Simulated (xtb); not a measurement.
**BSiH3OF2: frequency calculation**

BSiH3OF2, SMILES FB(F)O[SiH3], computed with GFN2-xTB (xtb 6.7.1).

The geometry was optimised with GFN2-xTB.

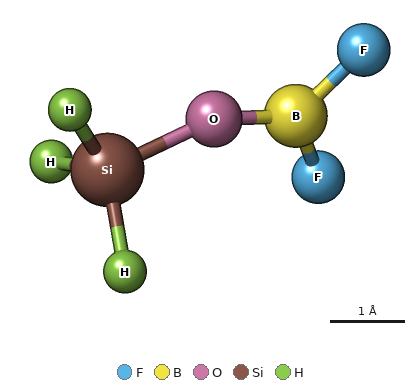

**Figure 1.** The structure (ball-and-stick view, seen at a tilt). Bond lengths as drawn: B–F 1.32 to 1.33 Å, B–O 1.30 Å, H–Si 1.46 Å and O–Si 1.64 Å.

## Key numbers

- outcome: converged
- electrons treated: 30
- total energy: −18.238423 hartree
- dispersion energy: −0.003785 hartree
- basis functions: 29
- HOMO: −12.09 eV
- LUMO: −5.98 eV
- zero-point energy: 0.037184 hartree
- dipole moment: 2.88 D
- wavenumbers, lowest and highest: 54i and 2306 cm⁻¹
- hardware: 1 thread of Intel Xeon @ 2.50GHz (Skylake/Cascade Lake), 189 GiB of memory available, shared host
- wall time: 2.2 s
- peak memory: 0.071 GiB

## Remarks

Settings noted for this run: method = gfn2-xtb; task = frequencies; x = {"hess_scc_accuracy": 0.05}; geo = {"prev": "A"}.

## The input (coord)
```
$coord
      3.256432749739     -3.419478319772      1.944301415105  f
      1.069641678322     -2.395549116404      1.303816539686  b
     -0.942047370387     -3.752296884841      1.942676250638  f
      0.943672534854     -0.235044135381      0.144337281399  o
     -0.759008497956      2.013824439230     -1.129394818383  si
     -2.380469101930      3.045180266267      0.853475906926  h
      1.203320904378      3.751843350571     -1.981075485490  h
     -2.217499120942      0.883428066001     -3.183564910373  h
$end
```

## File .CHRG
```
0
```

## File .UHF
```
0
```

## File input.inp
```
$hess
   sccacc=0.05
$end
```

Launch command:
```bash
xtb coord -I input.inp --gfn2 --hess -P 1 > xtb.out
```

## The program's output
```
* xtb version 6.7.1
   ID    Z sym.   atoms
    1    9 f      1, 3
    2    5 b      2
    3    8 o      4
    4   14 si     5
    5    1 h      6-8

           -------------------------------------------------
          |                Calculation Setup                |
           -------------------------------------------------

          program call               : xtb coord -I input.inp --gfn2 --hess -P 1
          coordinate file            : coord
          omp threads                :                     1

           -------------------------------------------------
          |                 G F N 2 - x T B                 |
           -------------------------------------------------

      * Hamiltonian:
        H0-scaling (s, p, d)           1.850000    2.230000    2.230000
        zeta-weighting                 0.500000
      * Dispersion:
        s8                             2.700000
        a1                             0.520000
        a2                             5.000000
        s9                             5.000000
      * Repulsion:
        kExp                           1.500000    1.000000
        rExp                           1.000000
      * Coulomb:
        alpha                          2.000000
        third order                    shell-resolved
        anisotropic                    true
        a3                             3.000000
        a5                             4.000000
        cn-shift                       1.200000
        cn-exp                         4.000000
        max-rad                        5.000000

          ...................................................
          :                      SETUP                      :
          :.................................................:
          :  # basis functions                  29          :
          :  # atomic orbitals                  28          :
          :  # shells                           14          :
          :  # electrons                        30          :
          :  max. iterations                   250          :
          :  Hamiltonian                  GFN2-xTB          :
          :  restarted?                      false          :
          :  GBSA solvation                  false          :
          :  PC potential                    false          :
          :  electronic temp.          300.0000000     K    :
          :  accuracy                    1.0000000          :
          :  -> integral cutoff          0.2500000E+02      :
          :  -> integral neglect         0.1000000E-07      :
          :  -> SCF convergence          0.1000000E-05 Eh   :
          :  -> wf. convergence          0.1000000E-03 e    :
          :  Broyden damping             0.4000000          :
          :  net charge                          0          :
          :  unpaired electrons                  0          :
          ...................................................

 iter      E             dE          RMSdq      gap      omega  full diag
   1    -18.1366020 -0.181366E+02  0.968E+00    7.22       0.0  T
   2    -18.3186667 -0.182065E+00  0.633E+00    6.01       1.0  T
   3    -18.3261935 -0.752683E-02  0.284E+00    6.20       1.0  T
   4    -18.3282125 -0.201903E-02  0.146E+00    5.91       1.0  T
   5    -18.3304063 -0.219376E-02  0.558E-01    6.14       1.0  T
   6    -18.3305862 -0.179948E-03  0.104E-01    6.11       1.0  T
   7    -18.3305776  0.865521E-05  0.699E-02    6.09       1.0  T
   8    -18.3305984 -0.208229E-04  0.147E-02    6.11       2.4  T
   9    -18.3305975  0.868342E-06  0.147E-02    6.10       2.4  T
  10    -18.3305990 -0.150105E-05  0.111E-03    6.11      32.0  T
  11    -18.3305990  0.139584E-08  0.733E-04    6.11      48.3  T
  12    -18.3305990 -0.980268E-09  0.326E-04    6.11     108.3  T

   *** convergence criteria satisfied after 12 iterations ***

         #    Occupation            Energy/Eh            Energy/eV
      -------------------------------------------------------------
         1        2.0000           -0.8314176             -22.6240
       ...           ...                  ...                  ...
         9        2.0000           -0.5176918             -14.0871
        10        2.0000           -0.5152427             -14.0205
        11        2.0000           -0.5094076             -13.8617
        12        2.0000           -0.5080707             -13.8253
        13        2.0000           -0.5053854             -13.7522
        14        2.0000           -0.4472486             -12.1703
        15        2.0000           -0.4442576             -12.0889 (HOMO)
        16                         -0.2198349              -5.9820 (LUMO)
        17                         -0.2110371              -5.7426
        18                         -0.1973802              -5.3710
        19                         -0.1730803              -4.7098
        20                         -0.0458851              -1.2486
       ...                                ...                  ...
        28                          0.8189983              22.2861
      -------------------------------------------------------------
                  HL-Gap            0.2244227 Eh            6.1069 eV
             Fermi-level           -0.3320462 Eh           -9.0354 eV

 SCC (total)                   0 d,  0 h,  0 min,  0.038 sec
 SCC setup                      ...        0 min,  0.000 sec (  0.375%)
 Dispersion                     ...        0 min,  0.000 sec (  0.123%)
 classical contributions        ...        0 min,  0.000 sec (  0.062%)
 integral evaluation            ...        0 min,  0.001 sec (  3.389%)
 iterations                     ...        0 min,  0.018 sec ( 45.661%)
 molecular gradient             ...        0 min,  0.019 sec ( 49.732%)
 printout                       ...        0 min,  0.000 sec (  0.583%)

         :::::::::::::::::::::::::::::::::::::::::::::::::::::
         ::                     SUMMARY                     ::
         :::::::::::::::::::::::::::::::::::::::::::::::::::::
         :: total energy             -18.238422563553 Eh    ::
         :: gradient norm              0.000107421042 Eh/a0 ::
         :: HOMO-LUMO gap              6.106852380091 eV    ::
         ::.................................................::
         :: SCC energy               -18.330597394516 Eh    ::
         :: -> isotropic ES            0.097942042896 Eh    ::
         :: -> anisotropic ES         -0.006593044657 Eh    ::
         :: -> anisotropic XC         -0.008102340515 Eh    ::
         :: -> dispersion             -0.003784505191 Eh    ::
         :: repulsion energy           0.092174830963 Eh    ::
         :: add. restraining           0.000000000000 Eh    ::
         :: total charge              -0.000000000000 e     ::
         :::::::::::::::::::::::::::::::::::::::::::::::::::::

           -------------------------------------------------
          |                Numerical Hessian                |
           -------------------------------------------------
step length          :   0.00500
SCC accuracy         :   0.05000
Hessian scale factor :   1.00000
frozen atoms in %    :   0.00000    0
RMS gradient         :   0.00011
estimated CPU  time      0.01 min

writing file <hessian>.

 projected vibrational frequencies (cm⁻¹)
eigval :       -0.00    -0.00    -0.00     0.00     0.00     0.00
eigval :      -54.34    76.66   105.91   361.54   433.04   549.22
eigval :      612.49   620.47   649.82   744.79   762.06   812.31
eigval :     1002.26  1249.33  1485.47  2269.06  2281.90  2305.75
           -------------------------------------------------
          |                Property Printout                |
           -------------------------------------------------

    * Orbital Energies and Occupations

         #    Occupation            Energy/Eh            Energy/eV
      -------------------------------------------------------------
         1        2.0000           -0.8314185             -22.6240
       ...           ...                  ...                  ...
         3        2.0000           -0.7917411             -21.5444
         4        2.0000           -0.6958239             -18.9343
         5        2.0000           -0.5839418             -15.8899
         6        2.0000           -0.5695863             -15.4992
         7        2.0000           -0.5626180             -15.3096
         8        2.0000           -0.5581472             -15.1880
         9        2.0000           -0.5176913             -14.0871
        10        2.0000           -0.5152422             -14.0205
        11        2.0000           -0.5094072             -13.8617
        12        2.0000           -0.5080704             -13.8253
        13        2.0000           -0.5053847             -13.7522
        14        2.0000           -0.4472495             -12.1703
        15        2.0000           -0.4442583             -12.0889 (HOMO)
        16                         -0.2198380              -5.9821 (LUMO)
        17                         -0.2110393              -5.7427
        18                         -0.1973818              -5.3710
        19                         -0.1730829              -4.7098
        20                         -0.0458859              -1.2486
        21                         -0.0236451              -0.6434
        22                          0.2157761               5.8716
        23                          0.4043541              11.0030
        24                          0.4813027              13.0969
        25                          0.6336798              17.2433
        26                          0.6456851              17.5700
       ...                                ...                  ...
        28                          0.8189969              22.2860
      -------------------------------------------------------------
                  HL-Gap            0.2244203 Eh            6.1068 eV
             Fermi-level           -0.3320482 Eh           -9.0355 eV

     #   Z          covCN         q      C6AA      α(0)
     1   9 f        0.723    -0.278    12.086     4.105
     2   5 b        2.263     0.634    22.128     9.413
     3   9 f        0.722    -0.290    12.216     4.127
     4   8 o        1.558    -0.421    21.319     6.230
     5  14 si       3.557     0.525    98.247    19.083
     6   1 h        0.919    -0.058     4.298     3.242
     7   1 h        0.920    -0.053     4.175     3.196
     8   1 h        0.919    -0.058     4.298     3.242

 Mol. C6AA /au·bohr⁶  :       1010.471769
 Mol. C8AA /au·bohr⁸  :      32900.291640
 Mol. α(0) /au        :         52.638575

Wiberg/Mayer (AO) data.
largest (>0.10) Wiberg bond orders for each atom

 ---------------------------------------------------------------------------
     #   Z sym  total        # sym  WBO       # sym  WBO       # sym  WBO
 ---------------------------------------------------------------------------
     1   9 f    1.132 --     2 b    1.019
     2   5 b    3.300 --     4 o    1.257     1 f    1.019     3 f    1.007
     3   9 f    1.115 --     2 b    1.007
     4   8 o    2.370 --     2 b    1.257     5 si   0.936
     5  14 si   3.683 --     4 o    0.936     7 h    0.900     8 h    0.900
                             6 h    0.900
     6   1 h    0.997 --     5 si   0.900
     7   1 h    0.997 --     5 si   0.900
     8   1 h    0.997 --     5 si   0.900
 ---------------------------------------------------------------------------

Topologies differ in total number of bonds
Writing topology from bond orders to xtbtopo.mol

molecular dipole:
                 x           y           z       tot (Debye)
 q only:       -0.548       1.250      -0.691
   full:       -0.394       0.930      -0.514       2.881
molecular quadrupole (traceless):
                xx          xy          yy          xz          yz          zz
 q only:       -1.159       0.056      -0.682      -0.182       1.822       1.841
  q+dip:       -0.951       1.628      -2.354      -1.139       4.309       3.305
   full:       -1.962       0.531      -1.459      -0.585       3.646       3.421
Molecule has the following symmetry elements: (sigma)
It seems to be the Cs point group

           -------------------------------------------------
          |               Frequency Printout                |
           -------------------------------------------------
 projected vibrational frequencies (cm⁻¹)
eigval :       -0.00    -0.00    -0.00     0.00     0.00     0.00
eigval :      -54.34    76.66   105.91   361.54   433.04   549.22
eigval :      612.49   620.47   649.82   744.79   762.06   812.31
eigval :     1002.26  1249.33  1485.47  2269.06  2281.90  2305.75
 reduced masses (amu)
   1: 18.50   2: 19.45   3: 17.47   4: 21.11   5: 19.94   6: 21.76   7:  2.97   8: 18.22
   9: 15.87  10: 20.20  11: 16.78  12: 11.74  13:  3.74  14:  6.44  15: 16.32  16:  2.50
  17:  2.66  18:  3.34  19: 17.43  20: 12.99  21: 12.76  22:  2.18  23:  1.83  24:  1.55
 IR intensities (km·mol⁻¹)
   1:  0.49   2:  0.03   3:  0.26   4:  0.68   5:  0.62   6:  0.66   7:  0.02   8:  1.03
   9:  0.00  10: 40.58  11: 18.05  12:110.12  13: 87.87  14: 47.36  15: 47.80  16:238.37
  17:215.97  18:355.51  19: 21.90  20:435.93  21:******  22:339.21  23:224.56  24:136.08
 Raman intensities (Ä⁴*amu⁻¹)
   1:  0.00   2:  0.00   3:  0.00   4:  0.00   5:  0.00   6:  0.00   7:  0.00   8:  0.00
   9:  0.00  10:  0.00  11:  0.00  12:  0.00  13:  0.00  14:  0.00  15:  0.00  16:  0.00
  17:  0.00  18:  0.00  19:  0.00  20:  0.00  21:  0.00  22:  0.00  23:  0.00  24:  0.00
 output can be read by thermo (or use thermo option).
 writing <g98.out> molden fake output.
 recommended (thermochemical) frequency scaling factor: 1.0
           -------------------------------------------------
          |             Thermodynamic Functions             |
           -------------------------------------------------

cs  symmetry found (for desy threshold:  0.10E+00) used in thermo

          ...................................................
          :                      SETUP                      :
          :.................................................:
          :  # frequencies                          17      :
          :  # imaginary freq.                       1      :
          :  linear?                             false      :
          :  only rotor calc.                    false      :
          :  symmetry                               cs      :
          :  rotational number                       1      :
          :  scaling factor                  1.0000000      :
          :  rotor cutoff                   50.0000000 cm⁻¹ :
          :  imag. cutoff                  -20.0000000 cm⁻¹ :
          :.................................................:

    mode    ω/cm⁻¹     T·S(HO)/kcal·mol⁻¹    T·S(FR)/kcal·mol⁻¹   T·S(vib)
   ------------------------------------------------------------------------
       1     76.66    -1.18501 ( 84.68%)    -0.92960 ( 15.32%)    -1.14588
       2    105.91    -0.99655 ( 95.27%)    -0.83394 (  4.73%)    -0.98886
   ------------------------------------------------------------------------

   temp. (K)  partition function   enthalpy   heat capacity  entropy
                                   cal/mol     cal/K/mol   cal/K/mol   J/K/mol
 298.15  VIB   15.2                 1929.495     13.461     11.722
         ROT  0.143E+06              888.752      2.981     26.576
         INT  0.218E+07             2818.248     16.442     38.298
         TR   0.909E+27             1481.254      4.968     39.576
         TOT                        4299.5015    21.4101    77.8736   325.8232

       T/K    H(0)-H(T)+PV         H(T)/Eh          T*S/Eh         G(T)/Eh
   ------------------------------------------------------------------------
    298.15    0.685169E-02    0.440362E-01    0.370003E-01    0.703592E-02
   ------------------------------------------------------------------------

         :::::::::::::::::::::::::::::::::::::::::::::::::::::
         ::                  THERMODYNAMIC                  ::
         :::::::::::::::::::::::::::::::::::::::::::::::::::::
         :: total free energy         -18.231386645985 Eh   ::
         ::.................................................::
         :: total energy              -18.238422564331 Eh   ::
         :: zero point energy           0.037184493462 Eh   ::
         :: G(RRHO) w/o ZPVE           -0.030148575117 Eh   ::
         :: G(RRHO) contrib.            0.007035918346 Eh   ::
         :::::::::::::::::::::::::::::::::::::::::::::::::::::
imag cut-off (cm-1) :    5.00
 found            1  significant imaginary frequency
 writing imag mode distorted coords to xtbhess.coord
 for further optimization.

           -------------------------------------------------
          | TOTAL ENERGY              -18.238422564331 Eh   |
          | TOTAL ENTHALPY            -18.194386379094 Eh   |
          | TOTAL FREE ENERGY         -18.231386645985 Eh   |
          | GRADIENT NORM               0.000107383817 Eh/α |
          | HOMO-LUMO GAP               6.106787730363 eV   |
           -------------------------------------------------

------------------------------------------------------------------------
------------------------------------------------------------------------
 total:
 *  cpu-time:     0 d,  0 h,  0 min,  0.572 sec
 * ratio c/w:     0.300 speedup
 SCF:
 *  cpu-time:     0 d,  0 h,  0 min,  0.011 sec
 * ratio c/w:     0.296 speedup
 analytical hessian:
 *  cpu-time:     0 d,  0 h,  0 min,  0.536 sec
 * ratio c/w:     0.304 speedup
```

## File vibspectrum
```
$vibrational spectrum
#  mode     symmetry     wave number   IR intensity    selection rules
#                         cm**(-1)      (km*mol⁻¹)        IR
     1                      -0.00         0.00000          -
     2                      -0.00         0.00000          -
     3                      -0.00         0.00000          -
     4                       0.00         0.00000          -
     5                       0.00         0.00000          -
     6                       0.00         0.00000          -
     7        a            -54.34         0.01988         YES
     8        a             76.66         1.02628         YES
     9        a            105.91         0.00004         NO
    10        a            361.54        40.58339         YES
    11        a            433.04        18.04890         YES
    12        a            549.22       110.11547         YES
    13        a            612.49        87.87346         YES
    14        a            620.47        47.36107         YES
    15        a            649.82        47.80202         YES
    16        a            744.79       238.37228         YES
    17        a            762.06       215.97390         YES
    18        a            812.31       355.51140         YES
    19        a           1002.26        21.90230         YES
    20        a           1249.33       435.93033         YES
    21        a           1485.47      1035.38541         YES
    22        a           2269.06       339.20768         YES
    23        a           2281.90       224.55655         YES
    24        a           2305.75       136.08450         YES
$end
```

## Standard error
```
normal termination of xtb
```

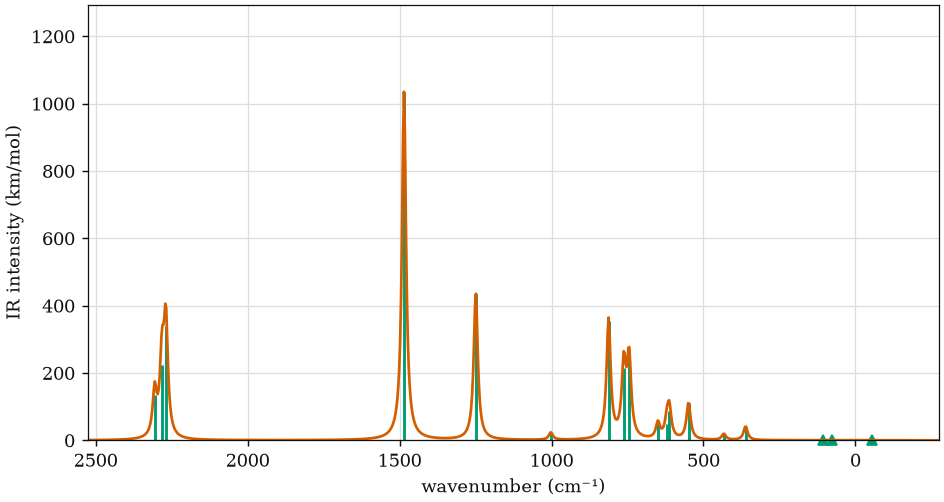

**Figure 2.** Harmonic infrared spectrum, unscaled: sticks (degenerate modes added up, dark ones marked on the axis) with a Lorentzian envelope of 16 cm⁻¹ full width, scaled to the tallest stick; imaginary modes are drawn at negative wavenumbers. 18 modes from 54i to 2306 cm⁻¹, 1 imaginary beyond 8i (54i cm⁻¹): not a clean minimum; so soft a mode can be a shallow saddle, an incomplete relaxation or noise of the force constants. The strongest line is at 1485 cm⁻¹ (1035 km/mol).
